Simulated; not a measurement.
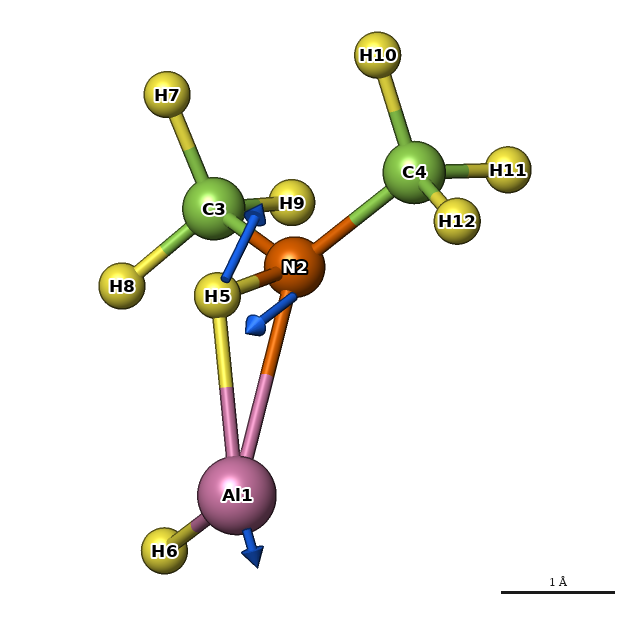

Arrows show the forces on the atoms, 0.3 Å of arrow for 1 eV/Å; forces under a tenth of the largest aren't drawn. Level of theory: PBE0-D4/def2-SVP.

### On which atom is the force largest, and how large is it?

On H5: 3.06 eV/Å.

### Which bond do the forces act along most?

N2–H5, now 1.147 Å: the forces pull its atoms together, so a first step downhill shortens it.

List the force components in the frame of the picture (x right, y up, z towards the viewer), in eV/Å.

```json
{"atom": "Al1", "Fx": "0.34", "Fy": "−1.18", "Fz": "−0.24"}
{"atom": "N2", "Fx": "−1.44", "Fy": "−1.11", "Fz": "1.95"}
{"atom": "C3", "Fx": "−0.02", "Fy": "0.01", "Fz": "−0.03"}
{"atom": "C4", "Fx": "0.00", "Fy": "−0.02", "Fz": "0.00"}
{"atom": "H5", "Fx": "1.10", "Fy": "2.28", "Fz": "−1.72"}
{"atom": "H6", "Fx": "0.02", "Fy": "0.03", "Fz": "0.03"}
{"atom": "H7", "Fx": "0.01", "Fy": "−0.03", "Fz": "−0.01"}
{"atom": "H8", "Fx": "0.02", "Fy": "0.02", "Fz": "−0.01"}
{"atom": "H9", "Fx": "−0.02", "Fy": "0.01", "Fz": "0.02"}
{"atom": "H10", "Fx": "0.00", "Fy": "0.00", "Fz": "0.00"}
{"atom": "H11", "Fx": "−0.01", "Fy": "0.00", "Fz": "0.01"}
{"atom": "H12", "Fx": "0.00", "Fy": "0.00", "Fz": "−0.01"}
```

The PBE0-D4/def2-SVP run behind this (12 atoms in its input) needed 59 s of wall time on 4 threads of Arm Neoverse V1. Launch command: `dft run in.yaml --threads 4 --pin off --events-out ev --progress --plain --max-ram 9574MiB`. The host was shared, so the time is rough. The program was a development build.
